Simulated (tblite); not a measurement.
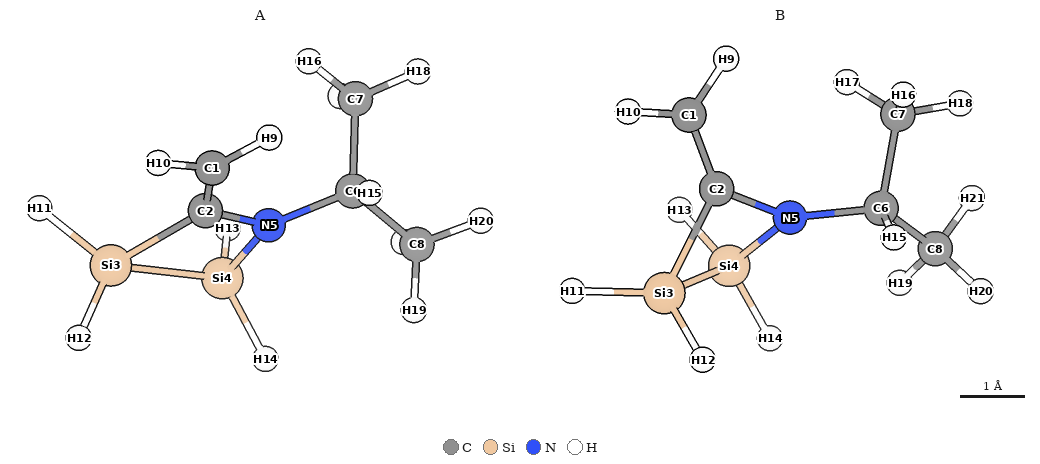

Two geometries of C$_{5}$H$_{13}$NSi$_{2}$, drawn at one scale. One is the start of a relaxation, the other its converged end. A ball-and-stick model, seen at a tilt.

The calculation used GFN2-xTB geometry optimisation, gas phase (tblite). 

> Which one is relaxed?

Structure A is the relaxed one. The energy falls by 2.019 eV in 147 geometry steps. H9 moves most after the best rigid fit: 2.08 Å. Largest moves by element: H 2.08 Å, C 1.43 Å, Si 0.82 Å, N 0.13 Å. Among the contacts that change: Si3–Si4 2.194 → 2.316 Å, C2–Si3 1.842 → 1.905 Å, N5–C6 1.475 → 1.442 Å, C7–H18 1.120 → 1.088 Å. Among the angles between lasting bonds that change: C2–N5–Si4 92.5° → 107.9°, Si3–Si4–H13 112.7° → 122.6°, C2–N5–C6 131.3° → 121.6°. Among other motions, torsion angles change about C6–C8 by about 55°, C2–N5 by about 50°, C6–C7 by about 45°. The run took 2.2 s on 1 thread of Arm Neoverse N1, on a shared host.
